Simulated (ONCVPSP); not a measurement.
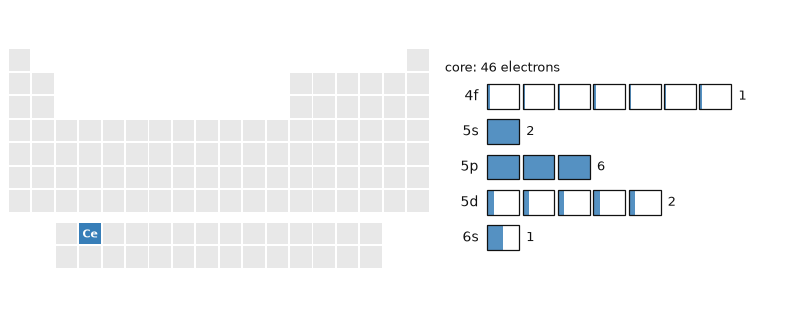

Fig. 1: Left, the place of cerium in the periodic table; right, the valence shells of the reference configuration: a box for each of the 2l + 1 orbitals, shaded by the share of the shell that is filled, with the electron count at the right.

# Run report: Ce, pseudopotential generation

Cerium (Ce, Z = 58), core [Kr] 4d10, reference valence 4f1 5s2 5p6 5d2 6s1, valence charge 12. Computed at this level: ONCV potential, LDA (Perdew-Wang 92), scalar-relativistic, made with ONCVPSP 4.0.1.

### Input
```
# ATOM AND REFERENCE CONFIGURATION
# atsym  z   nc   nv     iexc    psfile
  Ce 58.00    9    5  -001012      upf
#
#   n    l    f
    1    0    2.00
    2    0    2.00
    2    1    6.00
    3    0    2.00
    3    1    6.00
    3    2   10.00
    4    0    2.00
    4    1    6.00
    4    2   10.00
    4    3    1.00
    5    0    2.00
    5    1    6.00
    5    2    2.00
    6    0    1.00
#
# PSEUDOPOTENTIAL AND OPTIMIZATION
# lmax
    3
#
#   l,   rc,      ep,       ncon, nbas, qcut
    0    2.35    0.00    4    7    4.70
    1    2.85    0.00    4    7    4.40
    2    2.90    0.00    4    7    3.80
    3    1.65    0.00    5   10    8.70
#
# LOCAL POTENTIAL
# lloc, lpopt,  rc(5),   dvloc0
    4    3    1.30    6.00
#
# VANDERBILT-KLEINMAN-BYLANDER PROJECTORs
# l, nproj, debl
    0    2    1.90
    1    2    1.80
    2    3    2.20
    3    2    2.60
#
# MODEL CORE CHARGE
# icmod, fcfact, rcfact
    3    5.75    1.75
#
# LOG DERIVATIVE ANALYSIS
# epsh1, epsh2, depsh
   -3.00    5.00    0.02
#
# OUTPUT GRID
# rlmax, drl
    6.00    0.01
#
# TEST CONFIGURATIONS
# ncnf
    4
# nvcnf
#   n    l    f
    5
    4    3    1.00
    5    0    2.00
    5    1    6.00
    5    2    1.00
    6    0    2.00
#
    5
    4    3    1.00
    5    0    2.00
    5    1    6.00
    5    2    1.00
    6    0    1.00
#
    5
    4    3    1.00
    5    0    2.00
    5    1    6.00
    5    2    1.00
    6    0    0.00
#
    5
    4    3    0.00
    5    0    2.00
    5    1    6.00
    5    2    1.00
    6    0    2.00
#
```

Command:
```bash
oncvpsp.x < Ce.dat > Ce.out
```

### Log (extracts)
```
ONCVPSP  (Optimized Norm-Conservinng Vanderbilt PSeudopotential)
scalar-relativistic version 4.0.1

#   n    l    f        energy (Ha)
    1    0    2.00    -1.4783641E+03
    2    0    2.00    -2.3669677E+02
    2    1    6.00    -2.1208477E+02
    3    0    2.00    -5.0905649E+01
    3    1    6.00    -4.3077481E+01
    3    2   10.00    -3.1928006E+01
    4    0    2.00    -1.0239475E+01
    4    1    6.00    -7.6818274E+00
    4    2   10.00    -3.9997322E+00
    4    3    1.00    -1.4897892E-01
    5    0    2.00    -1.4396411E+00
    5    1    6.00    -8.0298949E-01
    5    2    2.00    -8.2621013E-02
    6    0    1.00    -1.2394431E-01

Reference configufation results
  iterations    26
  all-electron total energy (Ha)   -8.85385281D+03

Begin loop to  construct optimized pseudo wave functions
and semi-local pseudopoentials for all angular momenta

Calculating optimized projector #   1

 for l=   0

    Fraction of norm inside rc  0.937836
    Optimizing pswf for qcut=   4.70 a_B^-1,  ecut=  11.05 Ha
    Residual kinetic energy error=  2.84D-05 Ha

    Energy error per electron        Cutoff
         Ha          eV             Ha
         0.01000     0.27211        6.18
         0.00100     0.02721        8.44
         0.00010     0.00272       10.10
         0.00001     0.00027       18.67

Calculating optimized projector #   2

 for l=   0

    Fraction of norm inside rc  0.055917
    Optimizing pswf for qcut=   4.70 a_B^-1,  ecut=  11.05 Ha
    Residual kinetic energy error=  2.51D-05 Ha

    Energy error per electron        Cutoff
         Ha          eV             Ha
         0.01000     0.27211        3.67
         0.00100     0.02721        7.73
         0.00010     0.00272        9.87
         0.00001     0.00027       14.67

   Wellstate for l =  1  n =  7
     eigenvalue =   0.9970
     asymptotic potential =   1.4970
     half-point radius =  5.0894

Calculating optimized projector #   1

 for l=   1

    Fraction of norm inside rc  0.942507
    Optimizing pswf for qcut=   4.39 a_B^-1,  ecut=   9.66 Ha
    Residual kinetic energy error=  6.79D-08 Ha

    Energy error per electron        Cutoff
         Ha          eV             Ha
         0.01000     0.27211        4.13
         0.00100     0.02721        5.50
         0.00010     0.00272        6.65
         0.00001     0.00027        7.67

Calculating optimized projector #   2

 for l=   1

    Fraction of norm inside rc  0.236572
    Optimizing pswf for qcut=   4.39 a_B^-1,  ecut=   9.66 Ha
    Residual kinetic energy error=  3.88D-05 Ha

    Energy error per electron        Cutoff
         Ha          eV             Ha
         0.01000     0.27211        4.08
         0.00100     0.02721        5.37
         0.00010     0.00272        7.53
         0.00001     0.00027       19.47

   Wellstate for l =  2  n =  8
     eigenvalue =   2.1174
     asymptotic potential =   2.6174
     half-point radius =  5.6525

   Wellstate for l =  2  n =  9
     eigenvalue =   4.3174
     asymptotic potential =   4.8174
     half-point radius =  4.9115

Calculating optimized projector #   1

 for l=   2

    Fraction of norm inside rc  0.516799
    Optimizing pswf for qcut=   3.80 a_B^-1,  ecut=   7.22 Ha
    Residual kinetic energy error=  7.98D-05 Ha

    Energy error per electron        Cutoff
         Ha          eV             Ha
         0.01000     0.27211        4.13
         0.00100     0.02721        5.70
         0.00010     0.00272        7.33
         0.00001     0.00027       16.63

Calculating optimized projector #   2

 for l=   2

    Fraction of norm inside rc  0.185187
    Optimizing pswf for qcut=   3.80 a_B^-1,  ecut=   7.22 Ha
    Residual kinetic energy error=  2.20D-03 Ha

    Energy error per electron        Cutoff
         Ha          eV             Ha
         0.01000     0.27211        5.93
         0.00100     0.02721        7.85
         0.00010     0.00272       14.76
         0.00001     0.00027       24.99

Calculating optimized projector #   3

 for l=   2

    Fraction of norm inside rc  0.150336
    Optimizing pswf for qcut=   3.80 a_B^-1,  ecut=   7.22 Ha
    Residual kinetic energy error=  2.94D-02 Ha

    Energy error per electron        Cutoff
         Ha          eV             Ha
         0.01000     0.27211        7.52
         0.00100     0.02721        9.09
         0.00010     0.00272       17.29
         0.00001     0.00027       29.68

   Wellstate for l =  3  n =  6
     eigenvalue =   2.4510
     asymptotic potential =   2.9510
     half-point radius =  3.4055

Calculating optimized projector #   1

 for l=   3

    Fraction of norm inside rc  0.841613
    Optimizing pswf for qcut=   8.71 a_B^-1,  ecut=  37.94 Ha
    Residual kinetic energy error=  3.69D-03 Ha

    Energy error per electron        Cutoff
         Ha          eV             Ha
         0.01000     0.27211       35.12
         0.00100     0.02721       88.65
         0.00010     0.00272      151.26
         0.00001     0.00027      167.14

Calculating optimized projector #   2

 for l=   3

    Fraction of norm inside rc  0.149274
    Optimizing pswf for qcut=   8.71 a_B^-1,  ecut=  37.94 Ha
    Residual kinetic energy error=  1.28D-02 Ha

    Energy error per electron        Cutoff
         Ha          eV             Ha
         0.01000     0.27211       39.07
         0.00100     0.02721      124.53
         0.00010     0.00272      183.80
         0.00001     0.00027      199.11

Construct Vanderbilt / Kleinmman-Bylander projectors

B matrix Hermiticity error, ll=   0
   1   2    8.7955E-05

  Orthonormal projector coefficients  4.8098E+00  1.3106E+00

B matrix Hermiticity error, ll=   1
   1   2   -1.4806E-04

  Orthonormal projector coefficients  2.7767E+00  6.8118E-01

B matrix Hermiticity error, ll=   2
   1   2    7.9751E-05
   1   3   -1.2277E-04
   2   3    1.3054E-04

  Orthonormal projector coefficients  4.2295E+00  3.0007E+00  6.6454E-01

B matrix Hermiticity error, ll=   3
   1   2   -3.4756E-04

  Orthonormal projector coefficients -1.3851E+01 -5.1941E+00

Model core correction analysis
  based on d2Exc/dn_idn_j

d2excae - all-electron derivatives

   -1.761844D-02   -1.334437D-02   -1.056567D-02   -4.108045D-03
   -1.620416D-03
   -1.334410D-02   -2.310355D-02   -2.038118D-02   -7.962751D-03
   -1.794775D-03
   -1.056546D-02   -2.038123D-02   -2.021513D-02   -1.074135D-02
   -3.004227D-03
   -4.107882D-03   -7.962771D-03   -1.074122D-02   -1.555039D-02
   -1.428997D-02
   -1.620133D-03   -1.794727D-03   -3.003839D-03   -1.428282D-02
   -2.320080D-02

d2excps - pseudofunction derivatives with no core correction

   -6.352287D-02   -3.467643D-02   -2.451362D-02   -5.757741D-03
   -3.432205D-03
   -3.468315D-02   -3.051113D-02   -2.514505D-02   -8.968824D-03
   -2.452903D-03
   -2.451822D-02   -2.514544D-02   -2.335505D-02   -1.148273D-02
   -3.416544D-03
   -5.758079D-03   -8.968946D-03   -1.148263D-02   -1.595915D-02
   -1.435072D-02
   -3.432730D-03   -2.452957D-03   -3.416176D-03   -1.434358D-02
   -2.326105D-02

rms 2nd derivative error    1.188865E-02

rmatch, rhocmatch    1.1517    4.2765

Teter function model core charge with specified parameters

d2excps - pseudofunction derivatives with core correction

   -2.658874D-02   -1.567139D-02   -1.184256D-02   -3.638251D-03
   -1.900808D-03
   -1.567155D-02   -1.554245D-02   -1.395781D-02   -5.995022D-03
   -1.480080D-03
   -1.184265D-02   -1.395779D-02   -1.410361D-02   -8.507729D-03
   -2.739911D-03
   -3.638120D-03   -5.994916D-03   -8.507442D-03   -1.450787D-02
   -1.414080D-02
   -1.900542D-03   -1.480003D-03   -2.739502D-03   -1.413364D-02
   -2.314350D-02

rms 2nd derivative error    3.414064E-03

Pseudoatom total energy  -39.752705

Diagnostic tests using Vanderbilt-Kleinman-Bylander pseudopotentials
  1 or more projectors used as specified by nproj input data

   l    rcore       rmatch      e in        delta e   norm test  slope test

   0   2.3611069   2.4327953  -1.4396411   0.0000004   1.0001064   1.0001027
   0   2.3611069   2.4327953  -0.1239443   0.0000012   1.0000230   1.0000195

   1   2.8592428   2.9460556  -0.8029895   0.0000001   1.0000714   1.0000710
   1   2.8592428   2.9460556   0.9970105   0.0000085   1.0000972   1.0000972

   2   2.9110186   2.9994034  -0.0826210   0.0000006   1.0000213   1.0000302
   2   2.9110186   2.9994034   2.1173790   0.0000212   1.0001246   1.0001246
   2   2.9110186   2.9994034   4.3173790   0.0000631   1.0002808   1.0002808

   3   1.6589557   1.7093252  -0.1489789   0.0000013   1.0001628   1.0001578
   3   1.6589557   1.7093252   2.4510211   0.0000805   1.0001814   1.0001814

 Testing for bound ghosts
   n   l    E NL Schr. Eq   E Basis Diag.   E Cutoff

   1   0       -1.439641       -1.439547     34.14
   2   0       -0.123943       -0.095786     34.14

   2   1       -0.802989       -0.802808     27.45

   3   2       -0.082620       -0.080523     40.59

   4   3       -0.148978       -0.147717    222.05

 Testing for highly-localized positive-energy ghosts
       l    <radius>/rc     E Basis Diag.   E Cutoff

       0        0.796479        4.250845     34.14  WARNING - GHOST(+)

Test configuration 0

   n   l     f        eae           eps        diff
   1   0  2.0000-1478.36406411
   2   0  2.0000 -236.69677475
   2   1  6.0000 -212.08476545
   3   0  2.0000  -50.90564873
   3   1  6.0000  -43.07748147
   3   2 10.0000  -31.92800566
   4   0  2.0000  -10.23947472
   4   1  6.0000   -7.68182737
   4   2 10.0000   -3.99973219
   4   3  1.0000   -0.14897892   -0.14897766    1.26D-06
   5   0  2.0000   -1.43964107   -1.43964064    4.31D-07
   5   1  6.0000   -0.80298949   -0.80298944    5.21D-08
   5   2  2.0000   -0.08262101   -0.08262041    6.00D-07
   6   0  1.0000   -0.12394431   -0.12394316    1.15D-06

    Total energies and differences
      AE_ref= -8.85385281D+03  AE_tst= -8.85385281D+03  dif=  0.00D+00
      PS_ref= -3.97527052D+01  PS_tst= -3.97527052D+01  dif= -5.97D-13
      PSP excitation error=  5.97D-13

Test configuration 1

   n   l     f        eae           eps        diff
   1   0  2.0000-1478.42092965
   2   0  2.0000 -236.75651738
   2   1  6.0000 -212.14435641
   3   0  2.0000  -50.96436768
   3   1  6.0000  -43.13620686
   3   2 10.0000  -31.98703324
   4   0  2.0000  -10.29797145
   4   1  6.0000   -7.74039210
   4   2 10.0000   -4.05852269
   4   3  1.0000   -0.20629461   -0.20371577    2.58D-03
   5   0  2.0000   -1.49677099   -1.49590438    8.67D-04
   5   1  6.0000   -0.85635994   -0.85664817   -2.88D-04
   5   2  1.0000   -0.11686075   -0.11758132   -7.21D-04
   6   0  2.0000   -0.14262584   -0.14249519    1.31D-04

    Total energies and differences
      AE_ref= -8.85385281D+03  AE_tst= -8.85388671D+03  dif= -3.39D-02
      PS_ref= -3.97527052D+01  PS_tst= -3.97862943D+01  dif= -3.36D-02
      PSP excitation error= -3.12D-04

Test configuration 2

   n   l     f        eae           eps        diff
   1   0  2.0000-1478.64279825
   2   0  2.0000 -236.97752618
   2   1  6.0000 -212.36541211
   3   0  2.0000  -51.18521955
   3   1  6.0000  -43.35706113
   3   2 10.0000  -32.20786842
   4   0  2.0000  -10.51867157
   4   1  6.0000   -7.96107063
   4   2 10.0000   -4.27912661
   4   3  1.0000   -0.42611585   -0.42424914    1.87D-03
   5   0  2.0000   -1.71645617   -1.71588685    5.69D-04
   5   1  6.0000   -1.07510481   -1.07542817   -3.23D-04
   5   2  1.0000   -0.32152603   -0.32222932   -7.03D-04
   6   0  1.0000   -0.32146457   -0.32138403    8.05D-05

    Total energies and differences
      AE_ref= -8.85385281D+03  AE_tst= -8.85365647D+03  dif=  1.96D-01
      PS_ref= -3.97527052D+01  PS_tst= -3.95561250D+01  dif=  1.97D-01
      PSP excitation error= -2.40D-04

Test configuration 3

   n   l     f        eae           eps        diff
   1   0  2.0000-1478.90121945
   2   0  2.0000 -237.23467297
   2   1  6.0000 -212.62262673
   3   0  2.0000  -51.44197493
   3   1  6.0000  -43.61382067
   3   2 10.0000  -32.46462571
   4   0  2.0000  -10.77499307
   4   1  6.0000   -8.21733889
   4   2 10.0000   -4.53524333
   4   3  1.0000   -0.68057894   -0.67984440    7.35D-04
   5   0  2.0000   -1.97023903   -1.97027343   -3.44D-05
   5   1  6.0000   -1.32661440   -1.32717555   -5.61D-04
   5   2  1.0000   -0.55224299   -0.55302560   -7.83D-04

    Total energies and differences
      AE_ref= -8.85385281D+03  AE_tst= -8.85323969D+03  dif=  6.13D-01
      PS_ref= -3.97527052D+01  PS_tst= -3.91392619D+01  dif=  6.13D-01
      PSP excitation error= -3.30D-04

Test configuration 4

   n   l     f        eae           eps        diff
   1   0  2.0000-1479.00819448
   2   0  2.0000 -237.37515360
   2   1  6.0000 -212.75799886
   3   0  2.0000  -51.62949395
   3   1  6.0000  -43.80016082
   3   2 10.0000  -32.64672782
   4   0  2.0000  -10.92548362
   4   1  6.0000   -8.35836016
   4   2 10.0000   -4.65903129
   5   0  2.0000   -1.92860598   -1.93240348   -3.80D-03
   5   1  6.0000   -1.25400532   -1.25712053   -3.12D-03
   5   2  1.0000   -0.42499025   -0.42086216    4.13D-03
   6   0  2.0000   -0.37083489   -0.37121669   -3.82D-04

    Total energies and differences
      AE_ref= -8.85385281D+03  AE_tst= -8.85341972D+03  dif=  4.33D-01
      PS_ref= -3.97527052D+01  PS_tst= -3.93429958D+01  dif=  4.10D-01
      PSP excitation error=  2.34D-02
```

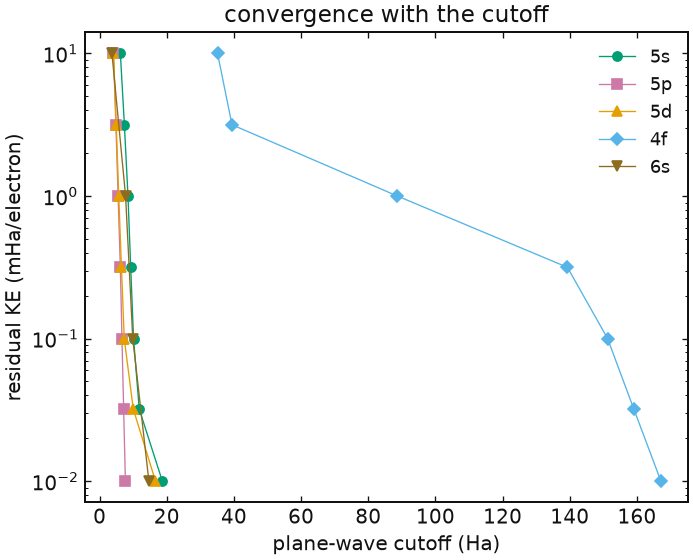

Fig. 2: Residual kinetic energy of the pseudo-waves (the first of each channel, and further valence shells) beyond the plane-wave cutoff, as the generator prints it.

- Hardest wave at 1 mHa per electron: 4f, with rc = 1.65 bohr and qcut = 8.7 1/bohr. The optimisation minimises, but can't always remove, the kinetic energy above qcut²/2 = 37.8 Ha, and a larger rc would as a rule soften the wave at some cost in transferability.
- Cutoffs for 1 mHa per electron: 4f: 89 Ha; 5s: 8.4 Ha; 6s: 7.7 Ha; 5d: 5.7 Ha; 5p: 5.5 Ha.
- Cutoffs for the occupied states: 89 Ha for 1 mHa and 151 Ha for 0.1 mHa per electron. The first is set by 4f.

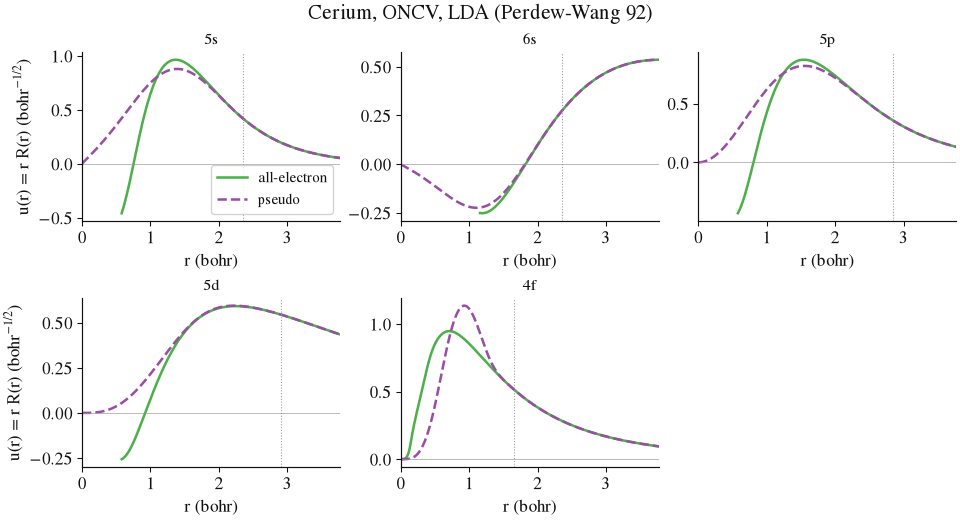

Fig. 3: Partial waves u(r) = r R(r), all-electron (solid) and pseudo (dashed). Dotted lines mark the matching radii. The innermost oscillations of some all-electron curves aren't drawn. Pseudo-waves: 5s has no node; 6s has a node at about 1.8 bohr; 5p has no node; 5d has no node; 4f has no node. A node in 6s is expected, since a lower shell of the same l is also in the valence and the two must stay orthogonal.

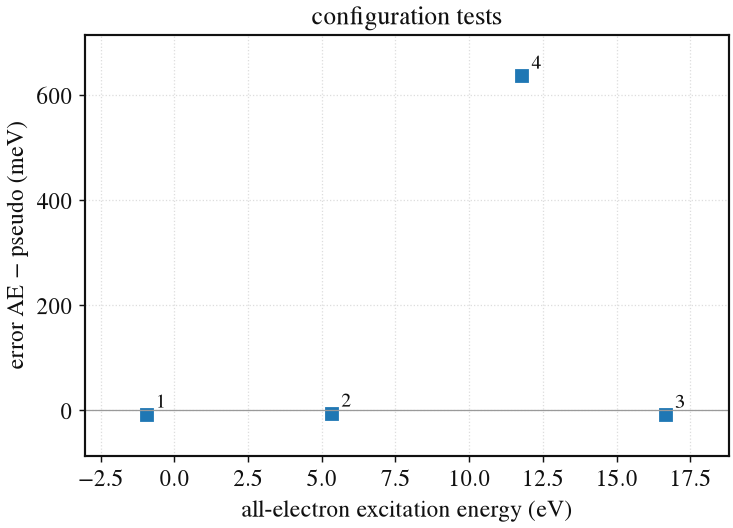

Fig. 4: Errors, all-electron minus pseudo, of the energies of valence configurations relative to the unpolarised reference 4f1 5s2 5p6 5d2 6s1. Points: 1 = 4f1 5s2 5p6 5d1 6s2; 2 = 4f1 5s2 5p6 5d1 6s1; 3 = 4f1 5s2 5p6 5d1 6s0; 4 = 4f0 5s2 5p6 5d1 6s2.

- Worst configuration: 4f0 5s2 5p6 5d1 6s2 (charge +1): the error is +637 meV on an all-electron energy of +11.79 eV relative to the reference, or 5.4 %.
- Configurations within 10 meV and within 50 meV: 3 and 3 of 4.

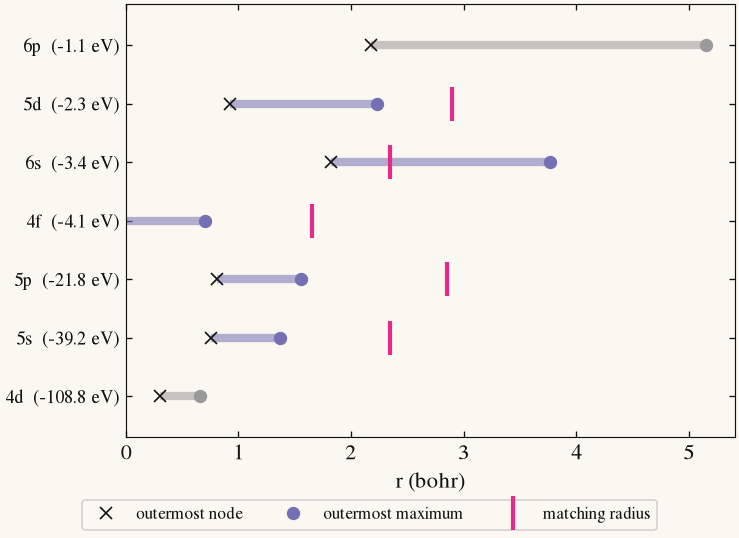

Fig. 5: Outer shells of the all-electron reference atom: each bar runs from the outermost node (or the nucleus) to the outermost maximum of u(r); the tick is the radius chosen for the pseudo-wave. Shells without a tick have no pseudo-wave of their own. Levels, nodes and maxima are from ld1.x, scalar-relativistic.

- Radii against the shells: 5s: 2.35 bohr, outside the maximum; 5p: 2.85 bohr, outside the maximum; 4f: 1.65 bohr, outside the maximum; 6s: 2.35 bohr, between node and maximum; 5d: 2.90 bohr, outside the maximum.

### Summary

- outcome: generated
- cutoffs needed: 89 Ha and 151 Ha (the cutoffs at which the residual kinetic energy of the hardest occupied pseudo-wave falls to 1 and 0.1 mHa per electron)
- ghost test: no bound ghost flagged; GHOST(+) flagged for s at 115.7 eV
- largest excitation error: +637 meV (all-electron minus pseudo) for 4f0 5s2 5p6 5d1 6s2, out of 4 test configurations
- rms error of d²Exc/dni dnj: 11.89 mHa without and 3.41 mHa with the model core
- range over which the phases arctan(r R′/R) at the test radius agree within 0.05 rad (a looser test near the poles than one of phase shifts): s: up to about 3.7 Ha; p: up to about 3.3 Ha; d: over the whole range computed; f: over the whole range computed
- hardware: 1 CPU thread, shared host
- wall time: 5.1 s

### Notes

An excitation error of 637 meV in its own tests makes this a poorly transferable potential. The scattering phases part by more than π/2 and stay apart in s from about 4.2 Ha: a level there is either far displaced or one that only the pseudo-atom has.
